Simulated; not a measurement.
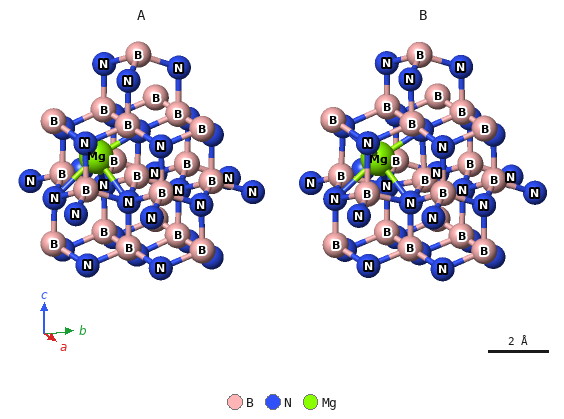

Two geometries of a defect cell of composition B₄₈N₄₈Mg (cell charge +2), drawn at one scale. One is the start of a relaxation, the other its converged end. A ball-and-stick model of the atoms within 4.2 Å of the atom that moves most (axes of the cell of the calculation (origin shifted)), seen slightly off an axis.

Computed with DFT, PBEsol, PAW, plane waves. Set-up: plane-wave cutoff 420 eV; k-point mesh 1 × 1 × 1; mesh shifted by (0.25, 0.25, 0.25); no spin polarisation; atoms relaxed in a fixed cell; force threshold 0.03 eV/Å; at most 80 steps.

> Which geometry has the lower energy?

Structure B is the relaxed one. A B atom moves most: 0.24 Å along [0 3 −2]. Largest moves by element: B 0.24 Å, N 0.12 Å, Mg 0.08 Å. The cell stays as it was. Among the contacts that change: B–Mg 1.647 → 1.862 Å, B–Mg 1.918 → 2.124 Å, B–Mg 1.941 → 2.124 Å, B–N 1.555 → 1.729 Å. Among the angles between lasting bonds that change: B–N–B 107.7° → 121.6°, B–N–B 109.8° → 121.6°, N–B–N 107.3° → 116.6°. After 4 geometry steps the energy has fallen by 6.917 eV per cell of the calculation. The largest force component goes from 11 to 0.022 eV/Å. The run took 5.7 s on 1 × NVIDIA GB200 with 8 threads of Arm Neoverse-V2, peak memory 1.8 GiB.

Limits of the set-up: the periodic images lie only 7.6 Å apart, so the values are limited by the cell's size; the cell is charged, on a uniform background, and energies carry no finite-size correction.
